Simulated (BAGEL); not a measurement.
# One shape, several levels: C2H3OSe+ (SMILES C[Se]C#[O+])

We compute a comparison of 3 runs (HF/3-21G, HF/6-31G*, RI-MP2/6-31G*) of C2H3OSe+. 

The calculation is run with BAGEL 1.2.2.

### 1 The system as given

C2H3OSe+ has 7 atoms, charge +1, and is taken as a singlet. As SMILES, `C[Se]C#[O+]`. The start is not the relaxed shape. At this shape the atoms don't form one bonded unit as the SMILES string has it.

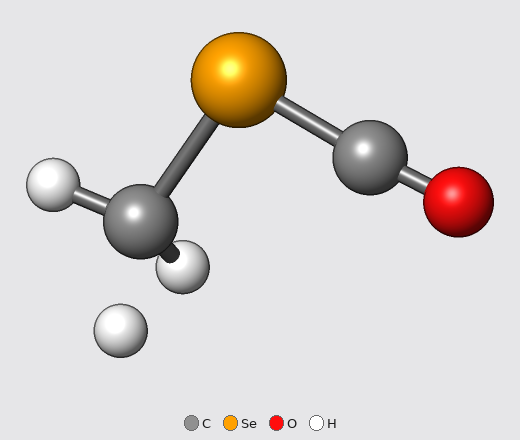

Viewed from a chosen angle; carbon grey, selenium orange, oxygen red, hydrogen white.

### 2 A single-point energy at HF/3-21G (density fitting with qzvpp-jkfit) (run 1)

Contents of hf.json:

```json
{ "bagel" : [

{
  "title" : "molecule",
  "basis" : "3-21g",
  "df_basis" : "qzvpp-jkfit",
  "angstrom" : true,
  "geometry" : [
    { "atom" : "C", "xyz" : [   -0.165203,    1.274242,   -0.410277 ] },
    { "atom" : "Se", "xyz" : [    1.348867,    1.099102,    0.847183 ] },
    { "atom" : "C", "xyz" : [    1.890757,   -0.466138,    0.334293 ] },
    { "atom" : "O", "xyz" : [    2.297907,   -1.483738,    0.054203 ] },
    { "atom" : "H", "xyz" : [    0.200457,    1.254162,   -1.434197 ] },
    { "atom" : "H", "xyz" : [   -0.608123,    2.245532,   -0.193727 ] },
    { "atom" : "H", "xyz" : [   -1.474120,   -0.143200,   -0.079520 ] }
  ]
},
{ "title" : "hf", "charge" : 1 },
{ "title" : "print", "file" : "orbitals.molden", "orbitals" : true }

]}
```

The run is started by

```bash
$ BAGEL_NUM_THREADS=1 BAGEL hf.json > hf.out
```

The program printed:

```text
* using 1 threads per process

  ===============================================================
  ===============================================================

  *** Geometry ***

  { "atom" : "C", "xyz" : [     -0.312188,      2.407968,     -0.775311 ] },
  { "atom" : "Se", "xyz" : [      2.548989,      2.077002,      1.600944 ] },
  { "atom" : "C", "xyz" : [      3.573013,     -0.880873,      0.631722 ] },
  { "atom" : "O", "xyz" : [      4.342415,     -2.803858,      0.102429 ] },
  { "atom" : "H", "xyz" : [      0.378809,      2.370023,     -2.710240 ] },
  { "atom" : "H", "xyz" : [     -1.149186,      4.243440,     -0.366091 ] },
  { "atom" : "H", "xyz" : [     -2.785683,     -0.270609,     -0.150271 ] },

  Number of auxiliary basis functions:      547

  Since a DF basis is specified, we compute 2- and 3-index integrals:
    o Being stored without compression. Storage requirement is 0.013 GB

  Number of basis functions:       55
  Number of electrons      :       57

    * METHOD: MOLECULE                             0.33

  *** RHF ***

  === Nuclear Repulsion ===
   237.1594270207

      * DIIS with orbital gradients will be used.

  === RHF iteration (3-21g) ===
      0      -2539.34952207          0.02397910           0.08
      1      -2539.39001155          0.02659156           0.07
      2      -2539.51538402          0.00173992           0.07
[... 14 lines of this table left out ...]
     17      -2539.51731910          0.00000001           0.07
    * SCF iteration converged.

    * Permanent dipole moment:
           (    0.670879,    -0.010345,     0.463693) a.u.

    * METHOD: HF                                   1.58

    * METHOD: PRINT                                0.01

  ===============================================================
```

It took 2.2 s on 1 thread of Intel Xeon Platinum 8259CL at 2.50GHz (Skylake/Cascade Lake), shared host; peak memory 0.1 GiB.

### 3 A single-point energy at HF/6-31G(d) (density fitting with qzvpp-jkfit, spherical functions) (run 2)

hf.json, as its differences from that of step 2:

```diff
@@ -4,3 +4,3 @@
   "title" : "molecule",
-  "basis" : "3-21g",
+  "basis" : "6-31gs.json",
   "df_basis" : "qzvpp-jkfit",
@@ -17,4 +17,11 @@
 },
-{ "title" : "hf", "charge" : 1 },
-{ "title" : "print", "file" : "orbitals.molden", "orbitals" : true }
+{
+  "title" : "hf",
+  "charge" : 1
+},
+{
+  "title" : "print",
+  "file" : "orbitals.molden",
+  "orbitals" : true
+}
```

The basis set 6-31G* is read from a file made from the Basis Set Exchange's data (not shown).

The run is started by

```bash
$ BAGEL_NUM_THREADS=1 BAGEL hf.json > hf.out
```

The program printed:

```text
* using 1 threads per process

  ===============================================================
  ===============================================================

  *** Geometry ***

  { "atom" : "C", "xyz" : [     -0.312188,      2.407968,     -0.775311 ] },
  { "atom" : "Se", "xyz" : [      2.548989,      2.077002,      1.600944 ] },
  { "atom" : "C", "xyz" : [      3.573013,     -0.880873,      0.631722 ] },
  { "atom" : "O", "xyz" : [      4.342415,     -2.803858,      0.102429 ] },
  { "atom" : "H", "xyz" : [      0.378809,      2.370023,     -2.710240 ] },
  { "atom" : "H", "xyz" : [     -1.149186,      4.243440,     -0.366091 ] },
  { "atom" : "H", "xyz" : [     -2.785683,     -0.270609,     -0.150271 ] },

  Number of auxiliary basis functions:      547

  Since a DF basis is specified, we compute 2- and 3-index integrals:
    o Being stored without compression. Storage requirement is 0.028 GB

  Number of basis functions:       80
  Number of electrons      :       57

    * METHOD: MOLECULE                             0.47

  *** RHF ***

  === Nuclear Repulsion ===
   237.1594270207

      * DIIS with orbital gradients will be used.

  === RHF iteration (6-31gs.json) ===
      0      -2551.27064544          0.01845747           0.11
      1      -2551.32132190          0.01721092           0.10
      2      -2551.42502453          0.00176134           0.10
[... 14 lines of this table left out ...]
     17      -2551.42782074          0.00000001           0.11
    * SCF iteration converged.

    * Permanent dipole moment:
           (    0.630148,    -0.128046,     0.405702) a.u.

    * METHOD: HF                                   2.20

    * METHOD: PRINT                                0.02

  ===============================================================
```

It took 3 s on 1 thread of Intel Xeon Platinum 8259CL at 2.50GHz (Skylake/Cascade Lake), shared host; peak memory 0.14 GiB.

### 4 The energy at RI-MP2/6-31G(d) (density fitting with qzvpp-jkfit, spherical functions) (run 3)

Contents of calc.json:

```json
{ "bagel" : [

{
  "title" : "molecule",
  "basis" : "6-31gs.json",
  "df_basis" : "qzvpp-jkfit",
  "angstrom" : true,
  "geometry" : [
    { "atom" : "C", "xyz" : [   -0.165203,    1.274242,   -0.410277 ] },
    { "atom" : "Se", "xyz" : [    1.348867,    1.099102,    0.847183 ] },
    { "atom" : "C", "xyz" : [    1.890757,   -0.466138,    0.334293 ] },
    { "atom" : "O", "xyz" : [    2.297907,   -1.483738,    0.054203 ] },
    { "atom" : "H", "xyz" : [    0.200457,    1.254162,   -1.434197 ] },
    { "atom" : "H", "xyz" : [   -0.608123,    2.245532,   -0.193727 ] },
    { "atom" : "H", "xyz" : [   -1.474120,   -0.143200,   -0.079520 ] }
  ]
},
{
  "title" : "hf",
  "charge" : 1
},
{
  "title" : "mp2",
  "charge" : 1,
  "ncore" : 12
}

]}
```

The basis set 6-31G* is read from a file made from the Basis Set Exchange's data (not shown).

The run is started by

```bash
$ BAGEL_NUM_THREADS=1 BAGEL calc.json > calc.out
```

The program printed:

```text
* using 1 threads per process

  ===============================================================
  ===============================================================

  *** Geometry ***

[... 31 lines left out ...]
    * SCF iteration converged.
[... 1 line left out ...]
    * Permanent dipole moment:
[... 2 lines left out ...]
    * METHOD: HF                                   2.74

  *** RHF ***

  === Nuclear Repulsion ===
   237.1594270207

      * DIIS with orbital gradients will be used.

  === RHF iteration (6-31gs.json) ===
      0      -2551.42782074          0.00000001           0.17
    * SCF iteration converged.

    * Permanent dipole moment:
           (    0.630148,    -0.128047,     0.405702) a.u.

  === DF-MP2 calculation ===

    * freezing 12 orbitals
    * 3-index integral transformation done
    * assembly done

      MP2 correlation energy:   -0.6960904578      0.11

      MP2 total energy:       -2552.1239111956

    * METHOD: MP2                                  0.48

  ===============================================================
```

Wall time 4.2 s (1 thread of Intel Xeon Platinum 8259CL at 2.50GHz (Skylake/Cascade Lake), shared host); peak memory 0.14 GiB.

### 5 The series

| run | level | frozen core orbitals | energy (Eh) | HOMO energy (eV) | LUMO energy (eV) | HOMO–LUMO gap (eV) | wall time |
| --- | --- | --- | --- | --- | --- | --- | --- |
| 1 | HF/3-21G (density fitting with qzvpp-jkfit) | – | -2539.517319 | -15.63 | -4.59 | 11.04 | 2.2 s |
| 2 | HF/6-31G* (density fitting with qzvpp-jkfit, spherical functions) | – | -2551.427821 | -15.68 | -4.60 | 11.08 | 3 s |
| 3 | RI-MP2/6-31G* (density fitting with qzvpp-jkfit, spherical functions) | 12 | -2552.123911 | – | – | – | 4.2 s |

### 6 Results

| quantity | value |
| --- | --- |
| run 3: total energy | -2552.12391 Eh |
| run 3: correlation energy (12 core orbitals frozen) | -696.1 mEh |

All runs together took 9.3 s, the longest 4.2 s.
